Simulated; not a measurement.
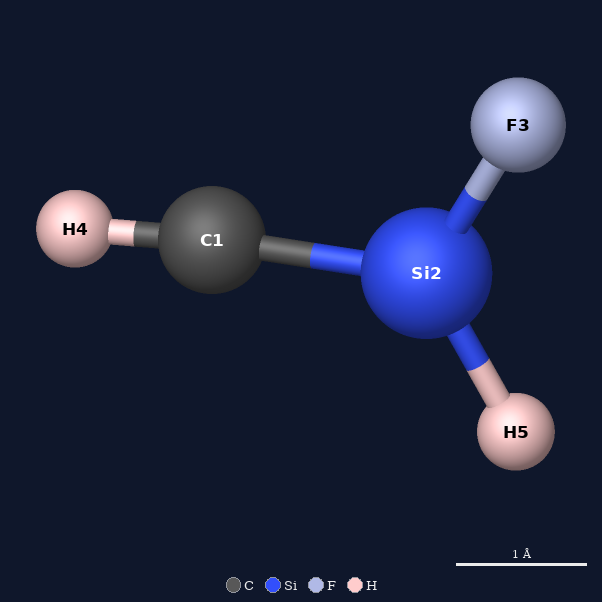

Orthographic view with a scale bar. Charge +1, singlet. The geometry was computed by an optimisation with PBE0-D4/def2-TZVP. No frequency run is at hand to confirm it as a minimum.

Give an XYZ file in the frame of the picture: x to the right, y up, z towards the viewer, origin at the mean of the atomic positions.

```xyz
5
CH2FSi
C   -1.06   0.15  -0.27
Si   0.59  -0.10   0.14
F    1.30   1.04   0.89
H   -2.12   0.24  -0.49
H    1.29  -1.33  -0.27
```

Time and hardware: the PBE0-D4/def2-TZVP run behind this (5 atoms in its input) took 30 s (wall time) on 2 threads of Arm Neoverse V2. The host was shared, and the program was a development build.
